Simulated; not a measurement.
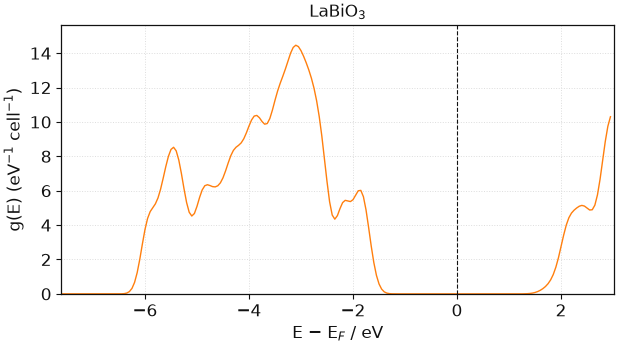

Density of states. Energies are counted from the Fermi level. The curve is built from the levels of the k mesh with Gaussians 0.3 eV wide, which also blur the band edges.

System: LaBiO₃, space group R-3, 10 atoms in the cell, CoNiO3-2 type type.

Computed with an electronic-structure code: DFT, r2SCAN+rVV10, plane waves, PAW, no spin polarisation, 6×6×6 k mesh, 500 eV cutoff.

Question: Is there a gap at the Fermi level, and how wide?

Answer: There is a gap; over the k points computed it is 3.16 eV (direct among those points).

Question: How wide is the upper valence band?

Answer: The upper group of valence states starts about 4.4 eV under the valence-band top (which lies at −1.6 eV on this axis), with a gap beneath it; it holds about 36 electrons a cell.

Question: Where is the tallest peak of the filled states in the window?

Answer: Within the window shown, the tallest peak of the filled states lies 1.5 eV under the valence-band top, at about 14 states per eV and cell.

Spin-orbit coupling is left out, which matters for Bi.

The r2SCAN+rVV10 single point behind this (10 atoms in its input) took 62 s on 4 threads of Arm Neoverse V1. Launch command: `dft run input.yaml --threads 4 --pin off --max-ram 4608MiB --backend cpu --events-out ev --progress --plain --runs-dir out`. The host was shared with other jobs. The program was a development build.
